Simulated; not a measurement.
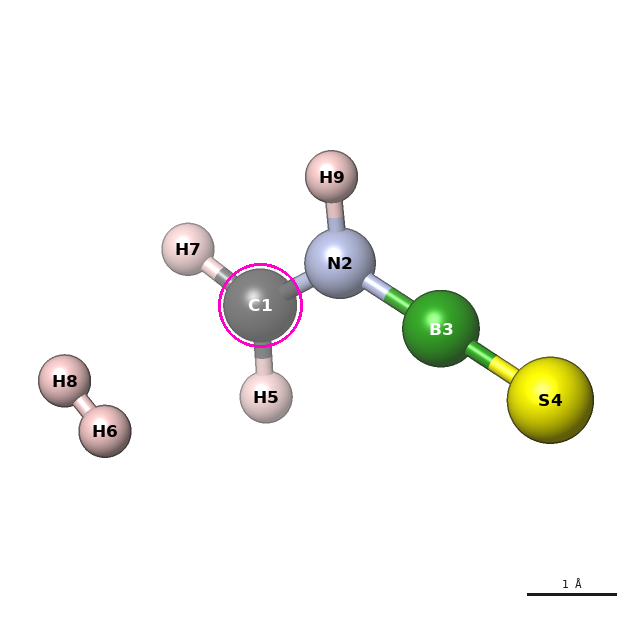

Orthographic view. Distant atoms are faded towards the background colour. The species has charge +1 and is a spin singlet. Computed geometry: PBE0-D4/def2-TZVP optimisation. No frequency run is at hand to confirm it as a minimum.

Name the neighbours of the circled atom.

The circled atom is C1; it is bonded to N2, H5, H7.

Which two atoms are farthest apart in space?

S4 and H8, 5.50 Å.

What is the shortest path along bonds from the circled atom to S4?

C1–N2–B3–S4, 3 bonds; through space the two are 3.92 Å apart.

Of C1 and N2, which is nearer the viewer?

N2; the bond to C1 points away from the viewer, so it looks shorter than its 1.28 Å.

The PBE0-D4/def2-TZVP run behind this (9 atoms in its input) needed 87 s of wall time on 2 threads of Arm Neoverse V1. The host was shared, and the program was a development build.
